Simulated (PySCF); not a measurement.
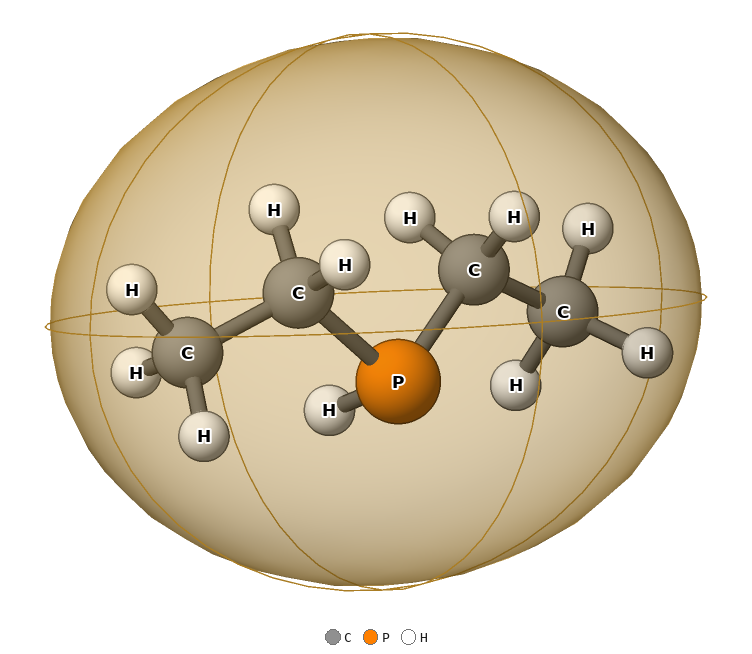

The ellipsoid shows the static dipole polarisability: its half-axes are proportional to the principal values. Geometry: a distorted geometry made from a computed GFN2-xTB structure, not a minimum. Computed with CAM-B3LYP/def2-SVPD (PySCF 2.14.0).

### Give the principal values, the mean and the anisotropy.

Principal values 70.3, 75.3, 100.6 bohr³; mean 82.0 bohr³ (12.16 Å³); anisotropy 28.1 bohr³, so the longest axis is 1.43 times the shortest.

Cost: the TDDFT CAM-B3LYP/def2-SVPD run behind this (16 atoms in its input) took 32 s of wall time on one thread of Arm Neoverse V2, with a peak memory of 0.89 GiB. The host was shared, so the time is rough.
